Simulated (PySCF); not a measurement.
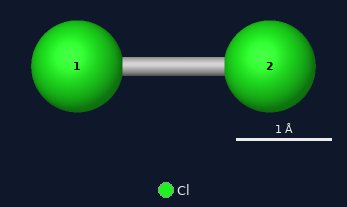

*The structure (ball-and-stick view, seen on its broad side; atoms are numbered from 1 in the order of the input).*

# Cl₂: NMR shielding calculation

System: Cl₂.
Method: GIAO PBE0/pcSseg-1 NMR shielding, non-relativistic, IEF-PCM acetonitrile (PySCF 2.14.0).

The geometry comes from this level: PBE0-D3(BJ)/def2-SVP. It belongs to a series of runs on one base structure; here: solvent acetonitrile. Figures and captions count atoms from 1; the log counts them from 0 in places.

## Input file
```
{"job": {"kind": "nmr", "xc": "PBE0", "basis": "pcSseg-1", "solvent": "acetonitrile", "pop": true}, "charge": 0, "multiplicity": 1}
Cl     1.013219    -0.003136    -0.002249
Cl    -1.012820     0.004864    -0.011848
```

The first line tells a small driver script what to run in PySCF; the rest is the geometry in Å.

Run on 1 CPU thread, shared host.

Run as:
```bash
OMP_NUM_THREADS=1 python <driver script> task.json out
```

## Output
```
coarse grid: 3248 points
cycle   1  E = -920.0040766306  dE =  1.077e-01  |g| = 1.418e-01  |ddm| = 1.392e+00
cycle   2  E = -920.0065036854  dE = -2.427e-03  |g| = 9.076e-02  |ddm| = 1.670e-01
cycle   3  E = -920.0085426896  dE = -2.039e-03  |g| = 1.247e-02  |ddm| = 8.184e-02
cycle   4  E = -920.0085811051  dE = -3.842e-05  |g| = 1.981e-03  |ddm| = 1.265e-02
cycle   5  E = -920.0085817501  dE = -6.450e-07  |g| = 1.384e-04  |ddm| = 2.273e-03
final grid: 23496 points
cycle   6  E = -920.0175528860  dE = -1.137e-05  |g| = 3.130e-03  |ddm| = 5.637e-03
cycle   7  E = -920.0175533111  dE = -4.251e-07  |g| = 1.422e-03  |ddm| = 2.955e-03
cycle   8  E = -920.0175534937  dE = -1.826e-07  |g| = 1.187e-04  |ddm| = 1.234e-03
cycle   9  E = -920.0175534969  dE = -3.254e-09  |g| = 2.557e-05  |ddm| = 1.466e-04
cycle  10  E = -920.0175534971  dE = -1.637e-10  |g| = 3.193e-06  |ddm| = 2.037e-05
```

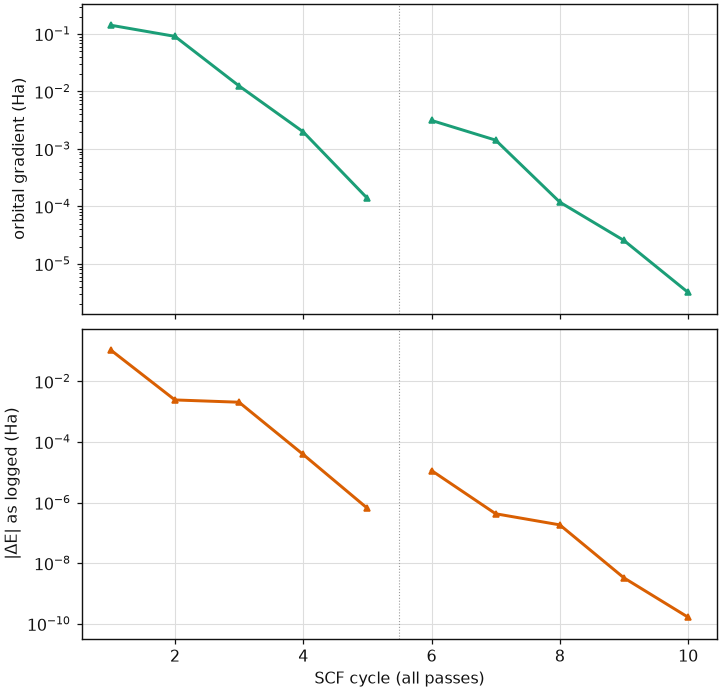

*Convergence of the self-consistent field: orbital gradient and size of the energy change against the SCF cycle. The dotted line marks the change from a coarse to the final integration grid.*

The first 5 cycles use a coarse grid, the final grid takes over at cycle 6, and the field converges after 10 cycles in all.

```
converged SCF energy = -920.0175534971

GIAO shielding tensors (ppm)
atom      isotropic    diamagn.    paramagn.     s11        s22        s33       span
  0 Cl     535.002    1143.468    -608.466    224.672    224.673   1155.662    930.991
  1 Cl     535.002    1143.468    -608.466    224.672    224.673   1155.662    930.991
```

## Results in brief

```json
{"quantity": "outcome", "value": "converged"}
{"quantity": "total energy", "value": "−920.017553 hartree"}
{"quantity": "HOMO", "value": "−8.85 eV"}
{"quantity": "LUMO", "value": "−3.44 eV"}
{"quantity": "dipole moment", "value": "0.00 D"}
{"quantity": "isotropic shielding, Cl", "value": "535.0 ppm"}
{"quantity": "wall time", "value": "3.6 s"}
{"quantity": "peak memory", "value": "0.28 GiB"}
```
